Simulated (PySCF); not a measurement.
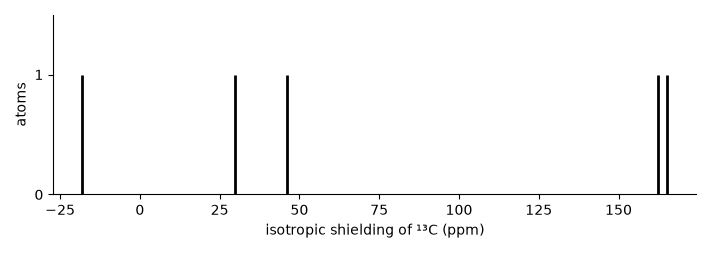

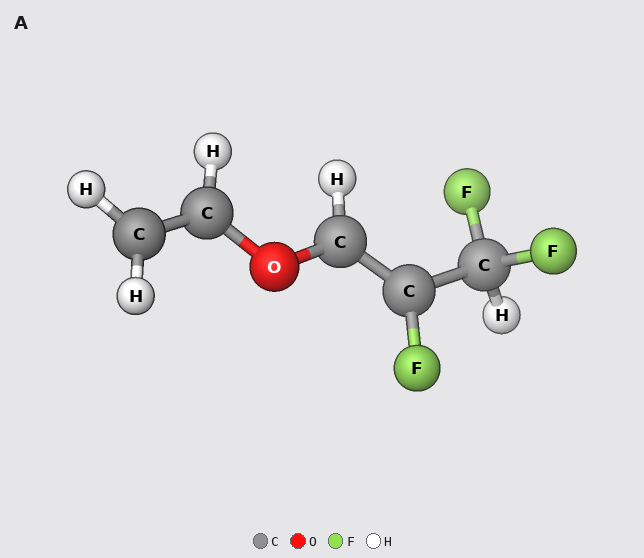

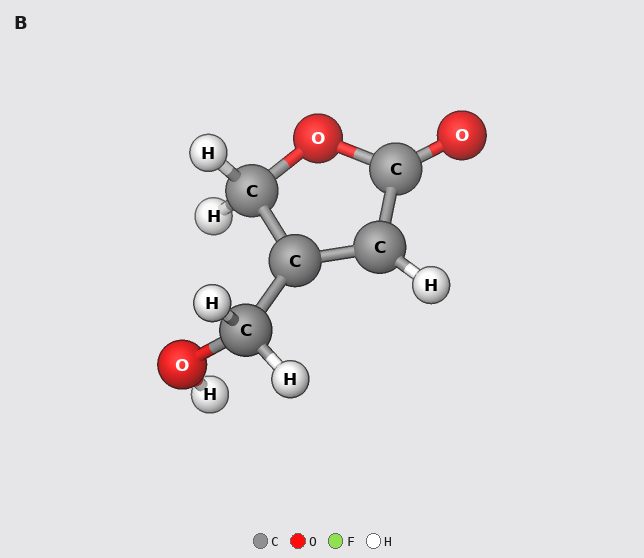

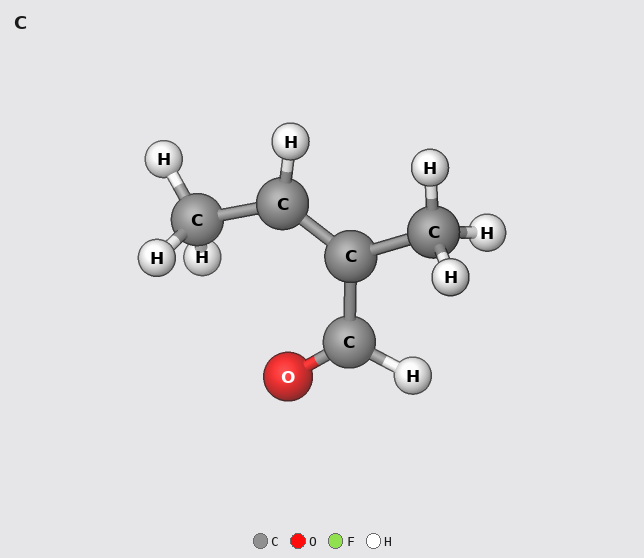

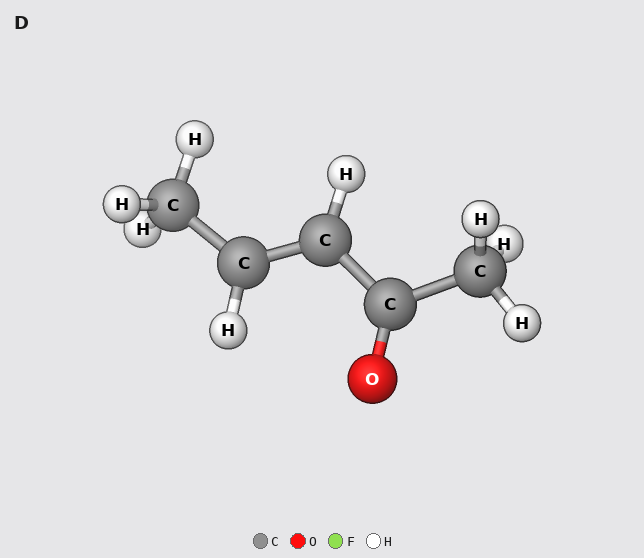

The sticks are computed shieldings of one of the molecules, for one fixed geometry (PBE0-D3(BJ)/def2-SVP) with near-equal lines merged to their mean. Low shielding means a high chemical shift. Method: GIAO PBE0/pcSseg-1 NMR shielding, non-relativistic, IEF-PCM methanol (PySCF 2.14.0).

### Which molecule gives this pattern?

C, `C/C=C(/C)C=O`. Its 5 C atoms give lines at −18.0, 29.7, 46.0, 162.3, 165.3 ppm.

Run times: 4 timed runs behind this (PBE0/pcSseg-1 NMR shielding; inputs of 14 atoms) took 16 to 62 s of wall time each, on one thread (processor not recorded).
